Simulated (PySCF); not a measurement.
Hg₂S₂

Input file:

```
mol = gto.M(atom='''
Hg     0.00000     0.00000     2.38044
Hg    -0.00000    -0.00000    -2.38044
S      1.14971    -0.00000    -0.00000
S     -1.14971     0.00000     0.00000''',
    basis={'Hg': 'def2-SVP', 'S': 'def2-SVP'},
    ecp={'Hg': 'def2-SVP'},
    charge=0, spin=0)
mf = dft.RKS(mol, xc='PBE0')
mf.grids.atom_grid = (75, 302)  # f atoms: at least (60, 302), unpruned
mf = mf.density_fit()  # Hg def2-universal-JKFIT, S def2-universal-JKFIT
mf.conv_tol = 1e-09; mf.max_cycle = 55
mf.kernel(dm0)
```

Launched as:

```sh
OMP_NUM_THREADS=2 python run.py
```

Core potentials replace the inner electrons of Hg.

The calculation used RKS PBE0, Hg def2-SVP with ECP60, S def2-SVP; non-relativistic Hamiltonian with scalar-relativistic core potentials where named; density fitting in PySCF.

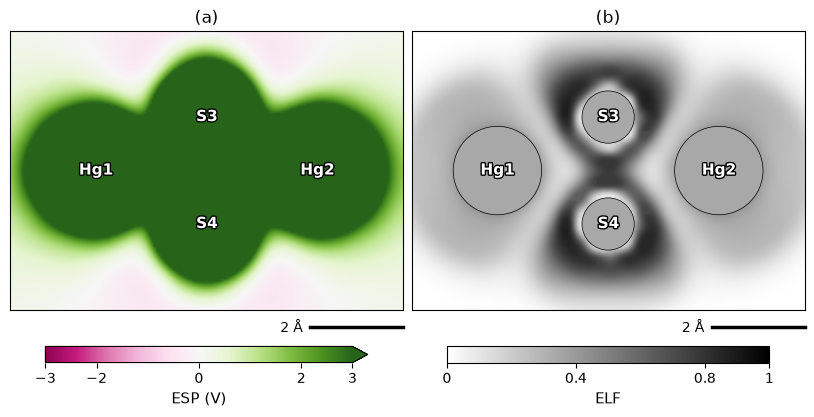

Figure 1. (a) molecular electrostatic potential; (b) ELF on the molecular plane. Grey discs cover the atomic cores in the ELF map.

> Read the bonding off the picture.

- Atoms in the plane: Hg and S.
- S–S (2.30 Å): the ELF peaks at about 0.80 between the atoms, as expected for localised, covalent bonding.
- Hg–S (2.64 Å): the ELF peaks at about 0.70 in the valence shell of S, 0.9 Å from its nucleus, and drops to about 0.20 between the two atoms.
- In this plane, outside the dense part of the molecule, the potential is most negative (−0.4 V) near S3 and S4.

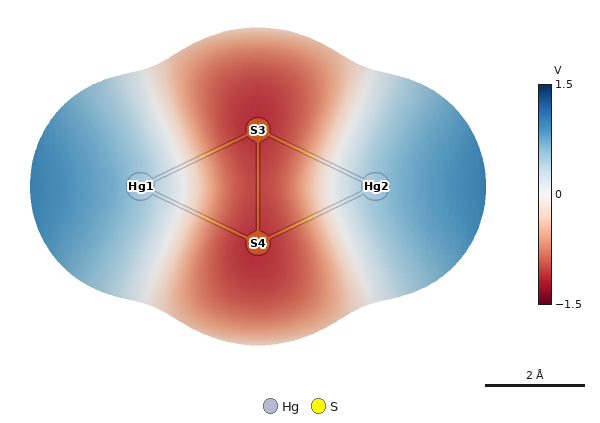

Figure 2. The electrostatic potential painted on the density surface at 0.001 e/bohr³, seen across its widest extent; red is negative and blue positive.

> Where is the surface potential most negative and most positive?

The most negative region (about −1.1 V) lies over S3 and S4, the most positive (about +1.0 V) over Hg1 and Hg2.

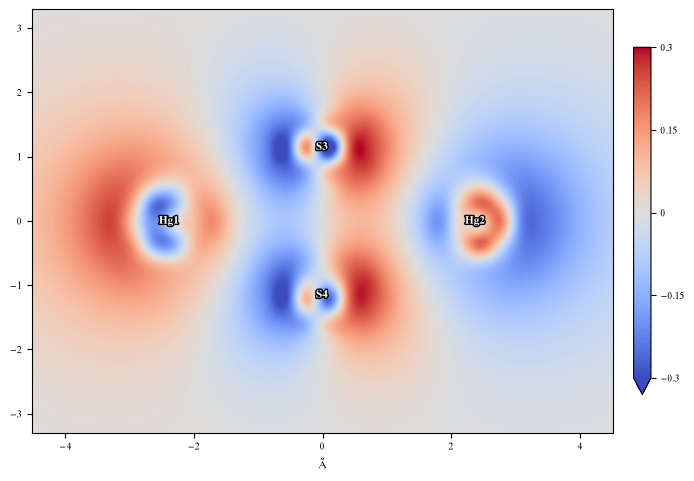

Figure 3. The LUMO on the molecular plane (values in Å⁻³ᐟ²; the overall sign is arbitrary).

> Where does this orbital lie, and at what energy?

Its weight (Hirshfeld) is mainly on Hg1 (about 35 %), Hg2 (about 35 %), S3 (about 15 %) and S4 (about 15 %); it is symmetric in the molecular plane (an in-plane orbital: σ, lone-pair or in-plane π type); it is ungerade (odd under inversion). Its energy is −4.28 eV.

Cost: the PySCF run behind this (4 atoms in its input) took 11 s of wall time on 2 threads of Arm Neoverse V2. The host was shared, so the time is rough.
